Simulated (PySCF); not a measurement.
Run report: C₅H₇Br, excited-state calculation

System: C₅H₇Br.
Method: TDDFT CAM-B3LYP/def2-SVPD, vertical, IEF-PCM acetonitrile (non-equilibrium linear response), core orbitals frozen in the response (PySCF 2.14.0).

The geometry comes from this level: PBE0-D3(BJ)/def2-SVP. It belongs to a series of runs on one base structure; here: solvent acetonitrile.

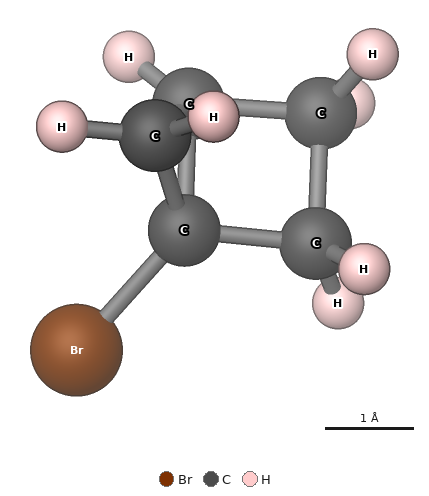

Fig. 1: The input geometry (ball-and-stick view, seen at a tilt). Bond lengths as drawn: Br–C 1.90 Å, C–C 1.49 to 1.55 Å and C–H 1.09 to 1.10 Å.

### Summary

| quantity | value |
| --- | --- |
| outcome | converged |
| total energy | −2768.410820 hartree |
| HOMO | −8.52 eV |
| LUMO | 0.94 eV |
| dipole moment | 2.66 D |
| mean polarisability | 105.29 a.u. |
| lowest excitation | 5.88 eV |
| hardware | 1 CPU thread, shared host |
| wall time | 75 s |
| peak memory | 1.1 GiB |

Spin–orbit coupling is left out, which matters for the heavy atoms.

### The input
```
{"job": {"kind": "uv", "xc": "CAM-B3LYP", "basis": "def2-SVPD", "solvent": "acetonitrile", "nstates": 6, "ntriplets": 0}, "charge": 0, "multiplicity": 1}
Br     1.324775     0.291910    -1.538854
C      0.439114    -0.391849    -0.002305
C     -0.885163     0.160727     0.500091
C     -1.312278    -1.290491     0.855531
C      0.019431    -1.808985     0.324170
C      1.156449    -1.152235     1.056544
H     -0.812496     0.892465     1.320552
H     -1.493893     0.587218    -0.307393
H     -2.174181    -1.628084     0.263600
H     -1.507791    -1.497010     1.920280
H      0.167591    -2.720809    -0.258368
H      1.054677    -0.860587     2.109527
H      2.149983    -1.507506     0.774602
```

The first line tells a small driver script what to run in PySCF; the rest is the geometry in Å.

Command:
```bash
OMP_NUM_THREADS=1 python <driver script> task.json out
```

### What the program printed
```
coarse grid: 50536 points
cycle   1  E = -2768.3880692845  dE =  1.391e-02  |g| = 2.831e-01  |ddm| = 5.750e+00
cycle   2  E = -2768.3982712142  dE = -1.020e-02  |g| = 2.331e-01  |ddm| = 1.020e+00
cycle   3  E = -2768.4102682450  dE = -1.200e-02  |g| = 4.674e-02  |ddm| = 5.984e-01
cycle   4  E = -2768.4108039961  dE = -5.358e-04  |g| = 1.615e-02  |ddm| = 1.348e-01
cycle   5  E = -2768.4108609837  dE = -5.699e-05  |g| = 4.545e-03  |ddm| = 4.525e-02
cycle   6  E = -2768.4108672194  dE = -6.236e-06  |g| = 8.168e-04  |ddm| = 1.002e-02
final grid: 106720 points
cycle   7  E = -2768.4108195182  dE = -1.979e-07  |g| = 7.471e-04  |ddm| = 7.914e-03
cycle   8  E = -2768.4108194965  dE =  2.174e-08  |g| = 8.771e-04  |ddm| = 2.797e-03
cycle   9  E = -2768.4108196733  dE = -1.768e-07  |g| = 4.428e-05  |ddm| = 1.445e-03
cycle  10  E = -2768.4108196743  dE = -1.016e-09  |g| = 3.491e-05  |ddm| = 2.786e-04
cycle  11  E = -2768.4108196748  dE = -4.434e-10  |g| = 4.432e-06  |ddm| = 1.183e-04
```

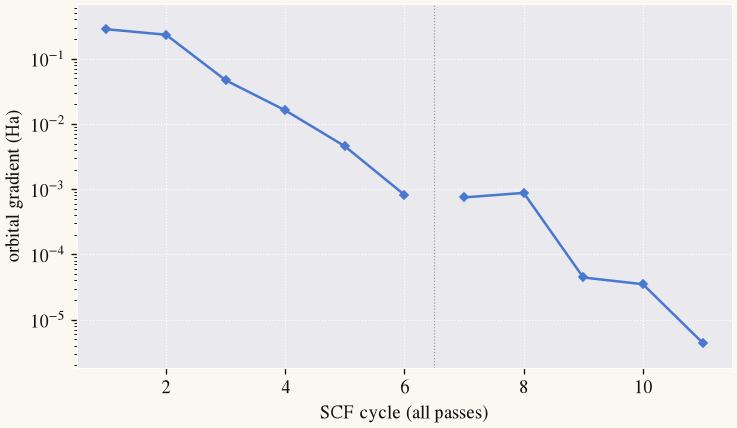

Fig. 2: Convergence of the self-consistent field: orbital gradient against the SCF cycle. The dotted line marks the change from a coarse to the final integration grid. The first 6 cycles use a coarse grid, the final grid takes over at cycle 7, and the field converges after 11 cycles in all.

```
converged SCF energy = -2768.4108196748

Static polarisability (au): isotropic 105.287, principal 93.848 99.415 122.598

Singlet excitations
state   eV       nm        f      main configurations
  1   5.8817    210.8   0.00360   H->L 0.83
  2   6.4903    191.0   0.00301   H-1->L 0.79
  3   7.1136    174.3   0.08474   H->L+1 0.84
  4   7.5947    163.3   0.08695   H-2->L 0.37, H-1->L+1 0.27, H->L+2 0.18
  5   7.7284    160.4   0.09144   H-1->L+1 0.47, H->L+2 0.21
  6   7.7881    159.2   0.03643   H->L+2 0.41, H-2->L 0.22
```

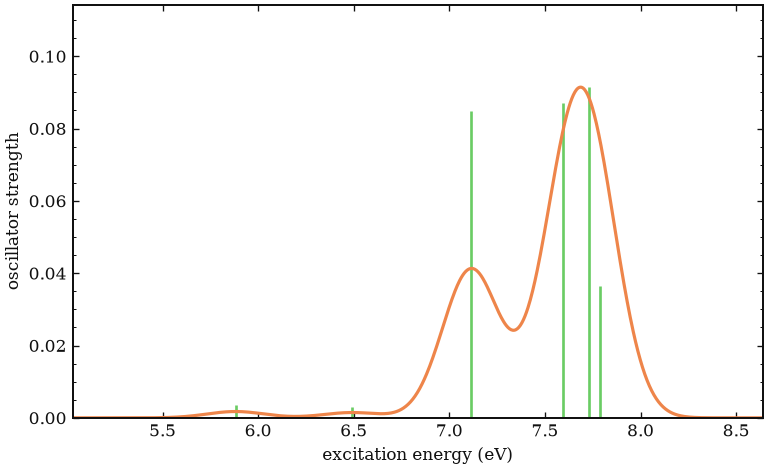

Fig. 3: Computed excitations as sticks (degenerate states added up, dark ones marked on the axis), with a Gaussian envelope of 0.35 eV full width at half maximum, scaled to the tallest. Of the 6 states the lowest lies at 5.88 eV (f = 0.004); the strongest line is at 7.73 eV, or 160 nm (f = 0.091).

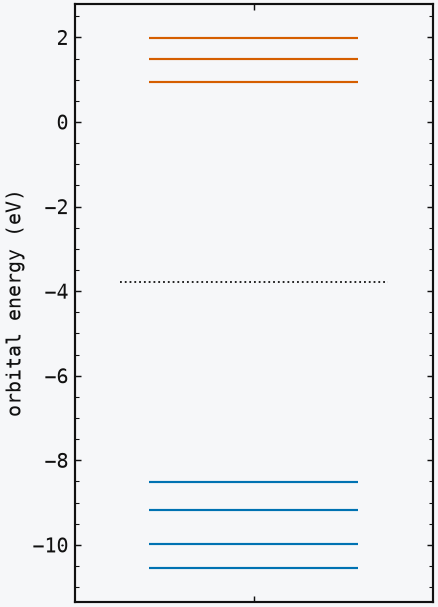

Fig. 4: Orbital energies near the frontier; the dotted line parts filled from empty levels, and levels within 0.02 eV of each other stand side by side. Highest filled −8.52 eV, lowest empty 0.94 eV, 9.46 eV apart.

Hardware: one thread of Intel Xeon at 2.5 GHz. The machine was shared with other jobs.
